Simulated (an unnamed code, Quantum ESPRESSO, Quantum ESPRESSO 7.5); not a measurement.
# Screening and band shifts of 2H-TaS2, 1 layer

Aim: how 2H-TaS2, 1 layer screens a field along its normal, and what the field does to its bands.

Method: plane-wave DFT, PBE, GBRV ultrasoft pseudopotentials (geometry and cross-check by the unnamed code with PAW datasets; geometry under PBE), in Quantum ESPRESSO 7.5.

## (1) The starting structure

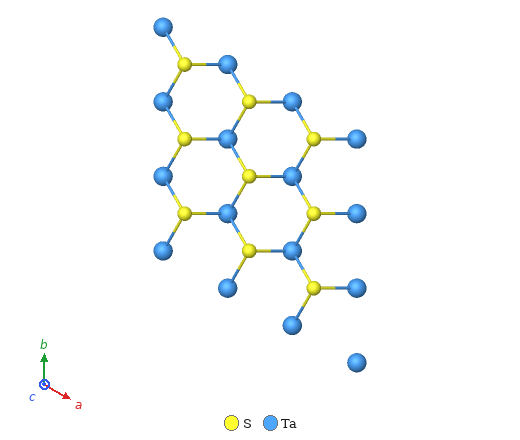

The cell as given, from above (sulfur yellow, tantalum blue). 3×3×1 cells are drawn. Bonds to atoms that aren't drawn are left out. Some periodic images of atoms are drawn too.

The cell holds 3 atoms: 2 S and 1 Ta. Its edges and angles: a = 3.340 Å, b = 3.340 Å, c = 20.488 Å, α = 90.0°, β = 90.0°, γ = 120.0°. It derives from TaS2. Vacuum lies along c.

This run has no spin polarisation although its electron count is odd. A spin-polarised state was not tried and may lie lower.

## (2) Relaxation with the unnamed code

The geometry comes first, from a plane-wave PAW code, so that the later runs on this slab share one structure.

input.yaml reads:

```yaml
crystal:
  lattice:
    - [3.34, 0.0, 0.0]
    - [-1.67, 2.8925248486, 0.0]
    - [0.0, 0.0, 20.4879602444]
  atoms:
    - { symbol: S, position: [0.3333333333, 0.6666666667, 0.4148778062] }
    - { symbol: Ta, position: [0.0, 0.0, 0.5] }
    - { symbol: S, position: [0.3333333333, 0.6666666667, 0.5851221938] }
kpoints:
  mp_grid: { grid: [12, 12, 1] }
hamiltonian:
  xc: pbe
scf:
  occupations: { method: fermi_dirac, width: 0.05 }
  convergence: { dr2_threshold: 1.0e-08 }
efield:
  axis: 3
  dipole_correction: true
  ramp_position: 0.97
  ramp_width: 0.04
relax:
  f_tol: 0.01
  cell: { fix: [c, alpha, beta] }
output:
  write_potential: true
  write_density: true
  volumetric_format: npy
```

Command:

```bash
$ dft run input.yaml --threads 4 --pin off --max-ram 8192MiB --backend cpu --events-out ev --progress --plain --runs-dir out
```

Numbers of over 12 decimals in the logs are rounded to 6 here.

Log:

```text
Warning: relax.cell: scf.convergence.dr2_threshold = 1e-8 eV is looser than the 3e-10 eV advised for a relaxation that steers and ends on the stress (1e-10 eV for each atom of the cell: 3). What an SCF threshold leaves in a stress goes as its square root, and in the free energy as the threshold itself, and one threshold admits the most on a small cell: [figures from the program's tests cut] Set scf.convergence.dr2_threshold to 3e-10 eV or tighter. The threshold is an SCF's pass mark: one that does not reach it within its budget of iterations ends unconverged, or closes short of it on a stop that the run arms, and scf.convergence.dr2_threshold's page says what that costs each kind of run
Engine: dft, x86_64-unknown-linux-gnu
Pseudopotentials: kind: paw
Pseudopotential: S, paw, valence charge 6, recommended cutoff 420 eV (normal), S.paw
Pseudopotential: Ta, paw, valence charge 13, recommended cutoff 420 eV (normal), Ta.paw
Functional definition: PBE
  parameter kappa = 0.804
  parameter beta = 0.066725
  exchange = pbe_x(kappa = kappa, mu = beta*pi^2/3)
  correlation = pbe_c(beta = beta)
Crystal: 3 atoms, lattice volume = 197.935 Å³
Basis set: ecut = 420 eV, 3885 PW (Γ), exchange–correlation on 48×48×288 points (8 copies of the dense FFT grid, shifted against one another)
Bands: 17, of which v1, the nominal top of the filled ones, is band 13 counted from 1 (12 counted from 0)
Symmetry: 6 space group operations
k-points: 19 of 144 (time reversal used)
Non-local potential: S, projectors of the file, l = 0: 2, l = 1: 2, l = 2: 2
Non-local potential: Ta, projectors of the file, l = 0: 3, l = 1: 2, l = 2: 2, l = 3: 1
PAW form: soft (Blöchl's): semilocal exchange-correlation on the pseudo side does not see the compensation charge
PAW one-centre angular grid: S, 110 points (default); XC on 64 Gauss nodes
PAW one-centre angular grid: Ta, 590 points (default); XC on 64 Gauss nodes
Initial density: superposition of atomic densities (neutral atoms: chi_scale 0, normalization atom), corrected by the library's trained network
Initial wavefunctions: pseudopotential atomic-orbital guess
Functional: x = pbe(κ = 0.804, μ = 0.219515), c = pbe(β = 0.066725)
SCF iter   1: F=—  HF=-11739.062645 eV  |F-HF|=—  |Δ(HF+E_count)|=         —  Δρ=2.47e-3  dr2=3.20e-2  ethr=1.77e-3  p=0.000 e·Å  D=1.05e-4 V/Å  ΔV_dip=-0.00 eV  dr2_dipole=9.24e-8  V_vac-E_F(+/−)=5.64/5.64 eV  ⟨swp⟩=8.9  Hψ=2080  notcnv=0
efield: sawtooth ramp at fractional position 0.9700 (set: `efield.ramp_position`, or a place that a band, a saddle search or an elastic batch's reference lends), width 0.0400; the density the first Hamiltonian is built on has a dipole p = 0.000 e·Å; the dipole correction subtracts the counter field D = 1.05e-4 V/Å, which shifts the + side's vacuum level by -0.00 eV against the − side's; the planar-averaged density in the ramp window peaks in size at 2.3e-5 e/Å³
preconditioner: auto → LDOS  [metal: Δε(μ)=0.075 eV  Ē_g=7.992 eV  σ=0.050 eV  W_gap=0.36  n_scr=12 (ndim 8)  ℏωp=10.9 eV  f_vac=0.656  D(μ)=2.67/eV (n_scr^D=10)  β→1.0]
SCF iter   2: F=—  HF=-11739.069008 eV  |F-HF|=—  |Δ(HF+E_count)|=   6.36e-3  Δρ=9.15e-4  dr2=1.41e-3  ethr=1.28e-4  p=-0.000 e·Å  D=-5.07e-5 V/Å  ΔV_dip=0.00 eV  dr2_dipole=1.32e-8  V_vac-E_F(+/−)=5.88/5.88 eV  ⟨swp⟩=2.2  Hψ=665  notcnv=0
SCF iter   3: F=—  HF=-11739.069197 eV  |F-HF|=—  |Δ(HF+E_count)|=   1.89e-4  Δρ=4.23e-4  dr2=1.14e-3  ethr=5.65e-6  p=0.000 e·Å  D=2.18e-6 V/Å  ΔV_dip=-0.00 eV  dr2_dipole=1.07e-10  V_vac-E_F(+/−)=5.85/5.85 eV  ⟨swp⟩=2.3  Hψ=520  notcnv=0
SCF iter   4: F=—  HF=-11739.069145 eV  |F-HF|=—  |Δ(HF+E_count)|=   5.15e-5  Δρ=1.36e-4  dr2=4.11e-5  ethr=4.56e-6  p=-0.000 e·Å  D=-6.24e-6 V/Å  ΔV_dip=0.00 eV  dr2_dipole=2.02e-9  V_vac-E_F(+/−)=5.87/5.87 eV  ⟨swp⟩=2.0  Hψ=434  notcnv=0
SCF iter   5: F=—  HF=-11739.069107 eV  |F-HF|=—  |Δ(HF+E_count)|=   3.83e-5  Δρ=4.87e-5  dr2=5.34e-6  ethr=1.64e-7  p=0.000 e·Å  D=2.21e-6 V/Å  ΔV_dip=-0.00 eV  dr2_dipole=3.49e-11  V_vac-E_F(+/−)=5.87/5.87 eV  ⟨swp⟩=2.4  Hψ=549  notcnv=0
SCF iter   6: F=—  HF=-11739.069095 eV  |F-HF|=—  |Δ(HF+E_count)|=   1.17e-5  Δρ=1.05e-5  dr2=1.25e-7  ethr=2.13e-8  p=0.000 e·Å  D=1.00e-6 V/Å  ΔV_dip=-0.00 eV  dr2_dipole=3.66e-12  V_vac-E_F(+/−)=5.87/5.87 eV  ⟨swp⟩=2.0  Hψ=479  notcnv=0
SCF iter   7: F=—  HF=-11739.069096 eV  |F-HF|=—  |Δ(HF+E_count)|=   6.47e-7  Δρ=2.89e-6  dr2=1.10e-8  ethr=4.99e-10  p=0.000 e·Å  D=1.40e-6 V/Å  ΔV_dip=-0.00 eV  dr2_dipole=4.63e-13  V_vac-E_F(+/−)=5.87/5.87 eV  ⟨swp⟩=2.6  Hψ=621  notcnv=0
SCF iter   8: F=-11739.069096 eV  HF=-11739.069096 eV  |F-HF|=1.83e-9  |Δ(HF+E_count)|=   6.90e-8  Δρ=4.29e-7  dr2=5.26e-10  ethr=4.00e-11  p=0.000 e·Å  D=8.81e-7 V/Å  ΔV_dip=-0.00 eV  dr2_dipole=5.99e-13  V_vac-E_F(+/−)=5.87/5.87 eV  ⟨swp⟩=9.1  Hψ=2071  notcnv=0
SCF 1 converged in 8 iterations: F = -11739.069096 eV  dr2 = 5.26e-10
  greatest PAW one-centre occupation: 0.999 electrons in one spin orbital (limit 2), on the Ta atom at site 1 (counted from 0), in its partial waves of l = 0
relax step   1: F+E_penalty+E_count = -11739.06909592 eV  Δ(F+E_penalty+E_count) = +0.000e0 eV  max|allowed force component| = 2.561e0 eV/Å  Δτ_max = 0.0000 Å  P = -3.661 GPa  Ω = 197.935 Å³  fix = [c, alpha, beta]  reactions: c -7.231 GPa  (8 SCF iters, accepted)
Crystal: 3 atoms, lattice volume = 197.345 Å³
Initial density: handed on by an earlier stage of this run
Initial wavefunctions: those handed on with the density
iter 1 solved again at ethr=1.00e-3 eV; its pass at ethr=3.10e-3 eV (dr2=2.51e-1 eV) is discarded
SCF iter   1: F=—  HF=-11739.619628 eV  |F-HF|=—  |Δ(HF+E_count)|=         —  Δρ=7.97e-3  dr2=3.05e-1  ethr=1.00e-3  p=0.000 e·Å  D=8.78e-7 V/Å  ΔV_dip=-0.00 eV  dr2_dipole=6.96e-12  V_vac-E_F(+/−)=6.13/6.13 eV  ⟨swp⟩=1.0  Hψ=2511  notcnv=0
efield: sawtooth ramp at fractional position 0.9700 (set: `efield.ramp_position`, or a place that a band, a saddle search or an elastic batch's reference lends), width 0.0400; the density the first Hamiltonian is built on has a dipole p = 0.000 e·Å; the dipole correction subtracts the counter field D = 8.78e-7 V/Å, which shifts the + side's vacuum level by -0.00 eV against the − side's; the planar-averaged density in the ramp window peaks in size at 2.8e-6 e/Å³
preconditioner: auto → LDOS  [metal: Δε(μ)=0.067 eV  Ē_g=8.589 eV  σ=0.050 eV  W_gap=0.32  n_scr=12 (ndim 8)  ℏωp=10.9 eV  f_vac=0.676  D(μ)=2.49/eV (n_scr^D=8)  β→1.0]
[...]
SCF iter   4: F=—  HF=-11739.565953 eV  |F-HF|=—  |Δ(HF+E_count)|=   5.66e-6  Δρ=4.94e-5  dr2=1.08e-5  ethr=4.25e-7  p=-0.000 e·Å  D=-6.26e-7 V/Å  ΔV_dip=0.00 eV  dr2_dipole=5.75e-11  V_vac-E_F(+/−)=5.92/5.92 eV  ⟨swp⟩=2.1  Hψ=447  notcnv=0
SCF iter   5: F=—  HF=-11739.566008 eV  |F-HF|=—  |Δ(HF+E_count)|=   5.50e-5  Δρ=1.05e-5  dr2=2.38e-7  ethr=4.32e-8  p=0.000 e·Å  D=9.01e-7 V/Å  ΔV_dip=-0.00 eV  dr2_dipole=1.98e-14  V_vac-E_F(+/−)=5.93/5.93 eV  ⟨swp⟩=2.4  Hψ=468  notcnv=0
SCF iter   6: F=—  HF=-11739.565990 eV  |F-HF|=—  |Δ(HF+E_count)|=   1.78e-5  Δρ=2.50e-6  dr2=1.06e-8  ethr=9.53e-10  p=0.000 e·Å  D=9.59e-7 V/Å  ΔV_dip=-0.00 eV  dr2_dipole=4.98e-13  V_vac-E_F(+/−)=5.93/5.93 eV  ⟨swp⟩=2.4  Hψ=559  notcnv=0
SCF iter   7: F=-11739.565991 eV  HF=-11739.565991 eV  |F-HF|=1.11e-8  |Δ(HF+E_count)|=   3.42e-8  Δρ=8.24e-7  dr2=1.18e-9  ethr=4.00e-11  p=0.000 e·Å  D=1.08e-6 V/Å  ΔV_dip=-0.00 eV  dr2_dipole=2.07e-14  V_vac-E_F(+/−)=5.93/5.93 eV  ⟨swp⟩=9.5  Hψ=2162  notcnv=0
SCF 3 converged in 7 iterations: F = -11739.565991 eV  dr2 = 1.18e-9
relax step   3: F+E_penalty+E_count = -11739.56599053 eV  Δ(F+E_penalty+E_count) = -4.385e-3 eV  max|allowed force component| = 6.654e-2 eV/Å  Δτ_max = 0.0171 Å  P = -0.133 GPa  Ω = 198.347 Å³  energy of the carried Pulay correction = -1.652e-5 eV  fix = [c, alpha, beta]  reactions: c -0.170 GPa  (7 SCF iters, accepted)
[...]
relax step   4: F+E_penalty+E_count = -11739.56631488 eV  Δ(F+E_penalty+E_count) = -3.243e-4 eV  max|allowed force component| = 2.003e-3 eV/Å  Δτ_max = 0.0029 Å  P = -0.002 GPa  Ω = 198.031 Å³  energy of the carried Pulay correction = -3.853e-6 eV  fix = [c, alpha, beta]  reactions: c -0.006 GPa  (5 SCF iters, accepted)
Initial wavefunctions: pseudopotential atomic-orbital guess (no wavefunctions were taken with the density)
iter 1 solved again at ethr=3.84e-7 eV; its pass at ethr=3.10e-3 eV (dr2=9.60e-5 eV) is discarded
SCF iter   1: F=—  HF=-11739.566209 eV  |F-HF|=—  |Δ(HF+E_count)|=         —  Δρ=1.04e-5  dr2=1.12e-8  ethr=3.84e-7  p=0.000 e·Å  D=1.08e-6 V/Å  ΔV_dip=-0.00 eV  dr2_dipole=8.81e-13  V_vac-E_F(+/−)=5.93/5.93 eV  ⟨swp⟩=4.1  Hψ=3361  notcnv=0
efield: sawtooth ramp at fractional position 0.9700 (set: `efield.ramp_position`, or a place that a band, a saddle search or an elastic batch's reference lends), width 0.0400; the density the first Hamiltonian is built on has a dipole p = 0.000 e·Å; the dipole correction subtracts the counter field D = 1.08e-6 V/Å, which shifts the + side's vacuum level by -0.00 eV against the − side's; the planar-averaged density in the ramp window peaks in size at 2.7e-6 e/Å³
eigensolver tolerance schedule: the retry pair's looser diagonalisation over-reported the residual by 8572.54 of it (diagonalisation noise at an unbounded share of the residual, at the tolerance the schedule requests for it); recorded, not acted on — ethr = c·dr2/N_el stays at c = 1.0e-1
preconditioner: auto → LDOS  [metal: Δε(μ)=0.076 eV  Ē_g=8.631 eV  σ=0.050 eV  W_gap=0.36  n_scr=12 (ndim 8)  ℏωp=10.9 eV  f_vac=0.671  D(μ)=2.35/eV (n_scr^D=8)  β→1.0]
SCF iter   2: F=—  HF=-11739.566318 eV  |F-HF|=—  |Δ(HF+E_count)|=   1.09e-4  Δρ=1.34e-6  dr2=4.47e-9  ethr=4.00e-11  p=0.000 e·Å  D=1.46e-6 V/Å  ΔV_dip=-0.00 eV  dr2_dipole=2.56e-12  V_vac-E_F(+/−)=5.93/5.93 eV  ⟨swp⟩=10.1  Hψ=3068  notcnv=0
SCF iter   3: F=-11739.566318 eV  HF=-11739.566318 eV  |F-HF|=2.96e-7  |Δ(HF+E_count)|=   2.90e-7  Δρ=5.38e-7  dr2=7.08e-10  ethr=1.79e-11  p=0.000 e·Å  D=1.01e-6 V/Å  ΔV_dip=-0.00 eV  dr2_dipole=8.17e-14  V_vac-E_F(+/−)=5.93/5.93 eV  ⟨swp⟩=6.9  Hψ=2123  notcnv=0
SCF 5 converged in 3 iterations: F = -11739.566318 eV  dr2 = 7.08e-10
relax step   5: F+E_penalty+E_count = -11739.56631821 eV  Δ(F+E_penalty+E_count) = -3.332e-6 eV  max|allowed force component| = 1.988e-3 eV/Å  Δτ_max = 0.0000 Å  P = -0.001 GPa  Ω = 198.031 Å³  fix = [c, alpha, beta]  reactions: c -0.005 GPa  stress off target by 1.22e-3 GPa on what of the cell is left free  SCF on the basis re-selected at this cell (its energy is not comparable with the rows above)  (3 SCF iters)
basis re-selected at this cell: Δ(F+E_penalty+E_count) = -3.332e-6 eV, ΔP = +0.001 GPa vs the last step (what re-selecting the basis moved, of the pressure what is left beyond the Pulay correction that the steps carried, after the strain that the cell walked since its last selection, with what the two solves' SCF thresholds leave and, on support functions, any second-order correction that the steps lacked; it is no m [...]
WARN: The input density's exchange-correlation potential varies sharply where the density is thin. Do not read a vacuum level from v_tot or v_xc, or from such a field of the output density. On a cell that repeats whose density bears no net charge and no dipole along the vacuum's axis use v_es (v_loc + v_h of the components); under efield.dipole_correction with no amplitude use v_es + v_field, which holds any external [...]
SCF converged after 3 iterations
Free energy (F): -11739.566318 eV
Harris-Foulkes:  -11739.566318 eV  (|F-HF|=2.96e-7)
Internal energy: -11739.546905 eV  (E = F + TS)
E sigma→0 (E₀):  -11739.556612 eV
Entropy (-TS):   -0.019413 eV (-6.471 meV/atom)
Fermi energy:    -1.363941 eV
Dipole field:    D = 0.000001 V/Å  (p = 0.000002 e·Å, saw-weighted, corrected)
Work function:   Φ+ = 5.9272 eV   Φ− = 5.9272 eV
Levels:          The Fermi level and band energies are counted from a zero that moves with the ramp; work functions are not
--- Per-component energies (eV) ---
  E_band       = -464.600431
  E_kinetic    = 579.231733
  E_local      = -13621.594077  (includes V_loc(G=0)·N_el)
  E_nonlocal   = 70.958141
  E_hartree    = 6504.371552
  E_xc         = -412.786927
  E_vxc        = -379.020829  (∫ρ·V_xc dr)
  E_paw        = -9597.137982  (= ΣΔE_a)
  E_vpaw       = -122.917232  (= ΣTr[D̂ρ^β])
  E_aug_tail   = 0.000156  (compensation charges beyond the density's cutoff)
  E_efield     = 0.000000  (sawtooth field / dipole correction)
  E_vefield    = -0.000007  (∫n·V_field dr)
  E_ewald      = 4737.410498
  E_smearing   = -0.019413  (= −TS)
  E_closure    = -0.000000  (closes the sum)
  Σ components = -11739.566318   (vs F -11739.566318, Δ=0.00e0)
--- Forces (eV/Å), atoms counted from 1 ---
  atom   1  S      0.00000000    -0.00000000     0.00198573
  atom   2  Ta    -0.00000000    -0.00000000     0.00000180
  atom   3  S      0.00000000    -0.00000000    -0.00198774
  max |Σ_I F_I| component: 2.11e-7 eV/Å
--- Stress (GPa, compression-positive) ---
        0.001224       0.000000      -0.000000
        0.000000       0.001224       0.000000
       -0.000000       0.000000      -0.005098
  P = ⅓ Tr σ = -0.0009 GPa (-0.009 kbar)
--- Band table (eV; the first three rows and the last of 19) ---
  k-point 0: bands = [... 9 lower, -2.8912, -2.6837, -2.6837, -0.3344, 1.8642, 1.8642, 1.9599, 1.9599]
  k-point 1: bands = [... 9 lower, -3.3088, -2.8392, -2.4652, -0.4362, 1.7973, 1.8111, 1.8973, 2.0712]
  k-point 2: bands = [... 9 lower, -3.4855, -3.2064, -2.4446, -0.7991, 1.6290, 1.7756, 1.8869, 2.5646]
  k-point 18: bands = [... 9 lower, -4.8265, -4.0794, -3.1183, -0.6894, 0.9680, 2.8775, 3.3316, 4.4227]
--- Relaxed structure (4 steps of the walk, 4 accepted, 1 SCFs on fresh bases) ---
  F+E_penalty+E_count = -11739.56631821 eV   max|allowed force component| = 1.988e-3 eV/Å   (the final SCF, on the basis selected at the relaxed cell)
  cell:  # Å, volume = 198.0308 Å³
    - [3.340810, 0.0, 0]
    - [-1.670405, 2.893226, 0]
    - [0, 0, 20.4879602444]
  atoms:
    - { symbol: S, position: [0.333333, 0.666667, 0.423702] }
    - { symbol: Ta, position: [0, -2.878356051741208e-17, 0.500000] }
    - { symbol: S, position: [0.333333, 0.666667, 0.576298] }
```

It took 12 s on 4 threads of Intel Xeon Platinum 8259CL at 2.50GHz (Skylake/Cascade Lake), shared host; peak memory 0.54 GiB; 32 s of CPU time.

Step by step:

```
step  energy less that of the first step (eV)  largest force component (eV/Å)  pressure (GPa)  volume (Å³)
   1                                   0.0000                          2.5612           -3.66       197.93
   2                                  -0.4925                          0.2816            0.49       197.35
   3                                  -0.4969                          0.0665           -0.13       198.35
   4                                  -0.4972                          0.0020            0.00       198.03
  5*                                  -0.4972                          0.0020            0.00       198.03
```

Relaxation steps marked * repeat the geometry before them on a plane-wave basis chosen anew for their cell, so energy and pressure can jump there.

Forces are held to the 6 operations that the run works with; a distortion that breaks them can't arise in this run.

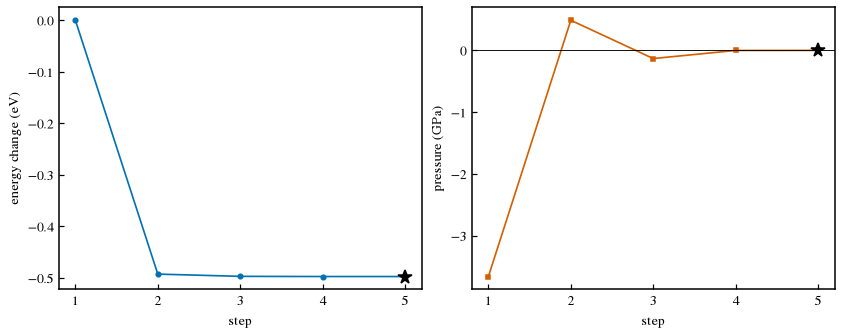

Energy and pressure along the relaxation. Stars mark steps on a basis chosen anew.

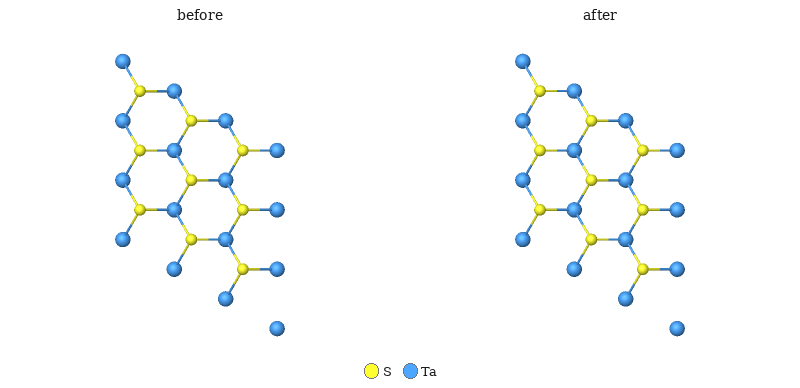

The structure before and after the relaxation, drawn at the same scale. Bonds to atoms that aren't drawn are left out.

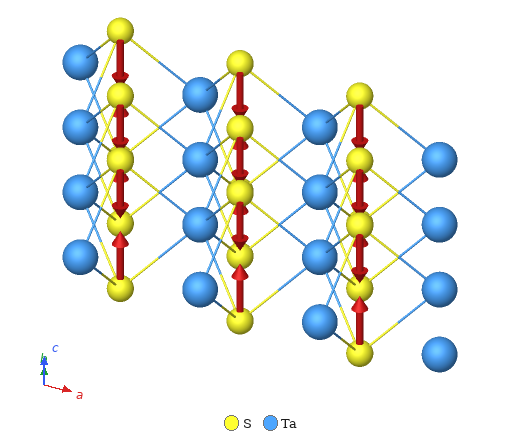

Displacements in the relaxation, exaggerated, measured against the changing cell; the longest in the cell stands for 0.18 Å. Bonds to atoms that aren't drawn are left out. 3×3×1 cells are drawn. Some periodic images of atoms are drawn too.

```
cell as run  before  after  change
      a (Å)   3.340  3.341  +0.0 %
      b (Å)   3.340  3.341  +0.0 %
```

The atoms that moved most (Å, along periodic axes as changes of fractional coordinates times the final cell, across vacuum about the mean position):

```
atom     dx     dy      dz  length
  S1  0.000  0.000   0.181   0.181
  S3  0.000  0.000  -0.181   0.181
```

Final coordinates:

```cif
data_structure
_symmetry_space_group_name_H-M 'P 1'
_symmetry_Int_Tables_number 1
_cell_length_a 3.3408
_cell_length_b 3.3408
_cell_length_c 20.4880
_cell_angle_alpha 90.000
_cell_angle_beta 90.000
_cell_angle_gamma 120.000
_cell_volume 198.03
loop_
_atom_site_label
_atom_site_type_symbol
_atom_site_fract_x
_atom_site_fract_y
_atom_site_fract_z
_atom_site_occupancy
S1 S 0.33333 0.66667 0.42370 1
Ta2 Ta 0.00000 0.00000 0.50000 1
S3 S 0.33333 0.66667 0.57630 1
```

Read from the output:

| Quantity | Value |
| --- | --- |
| free energy | -11739.5663 eV |
| energy at zero smearing | -11739.5566 eV |
| smearing term TS | 0.01941 eV |
| Fermi energy | -1.364 eV |
| symmetry operations | 6 |
| work function of the upper face | 5.927 eV |
| work function of the lower face | 5.927 eV |
| dipole along the normal | 1.53e-6 e·Å |

(Part 1 of 6 ends here.)

[Logs are printed without paths, hosts, clocks, repeated set-up lines and the standing remarks that a program may print on its own settings, such as how far it seeks lower states.]

[Hosts, paths, dates, database ids (printed as entryN), source tags and the programs' standing remarks are cut or masked in the printed files.]

[Maps of the electrostatic potential energy from the unnamed code leave out the sawtooth potential of an applied field or a dipole correction, so their vacuum need not be flat; planar profiles and work functions include it.]
